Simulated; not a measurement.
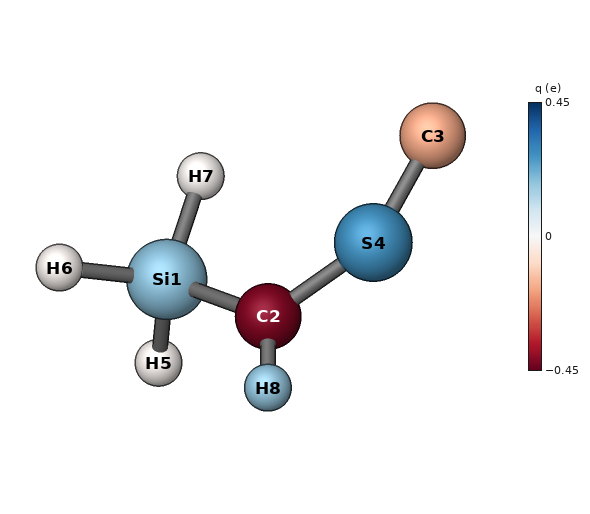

Atoms are coloured by their Mulliken charges. The geometry was computed by an optimisation with PBE0-D4/def2-TZVP. No frequency run is at hand to confirm it as a minimum. Level of theory: RKS PBE0-D4/def2-TZVP.

**Which atom carries the highest charge (most positive or least negative)?**

S4 (0.27 e).

**And the lowest?**

C2 (−0.42 e).

Give the Mulliken charges atom by atom.

| atom | value (e) |
| --- | --- |
| Si1 | 0.19 |
| C2 | −0.42 |
| C3 | −0.17 |
| S4 | 0.27 |
| H5 | −0.02 |
| H6 | −0.02 |
| H7 | −0.01 |
| H8 | 0.18 |

Mulliken values depend strongly on the basis set and can even reverse the polarity of a bond.

The PBE0-D4/def2-TZVP run behind this (8 atoms in its input) took 30 s on 2 threads of Intel Xeon 6975P-C. The host was shared, and the program was a development build.
